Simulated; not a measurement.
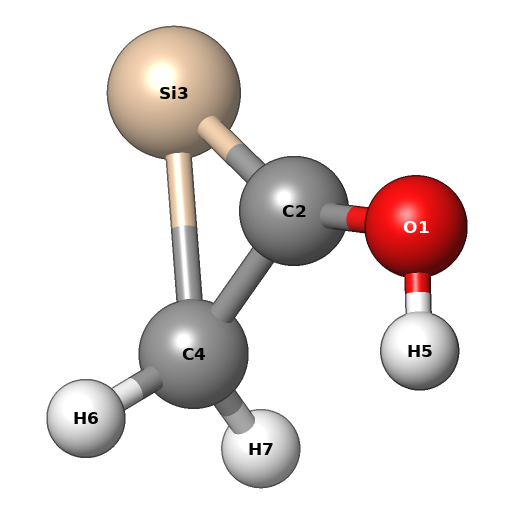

Atoms carry their numbers in the input. State: charge −1, singlet. The geometry was computed by an optimisation with PBE0-D4/def2-TZVPD. No frequency run is at hand to confirm it as a minimum.

Which atoms are bonded, and how long are the bonds?

```csv
bond,length (Å)
O1–C2,1.384
O1–H5,0.963
C2–Si3,1.721
C2–C4,1.463
Si3–C4,2.053
C4–H6,1.103
C4–H7,1.103
```

Cost: the PBE0-D4/def2-TZVPD run behind this (7 atoms in its input) needed 26 s on 2 threads of Arm Neoverse V2. The host was shared, so the time is rough. The program was a development build.
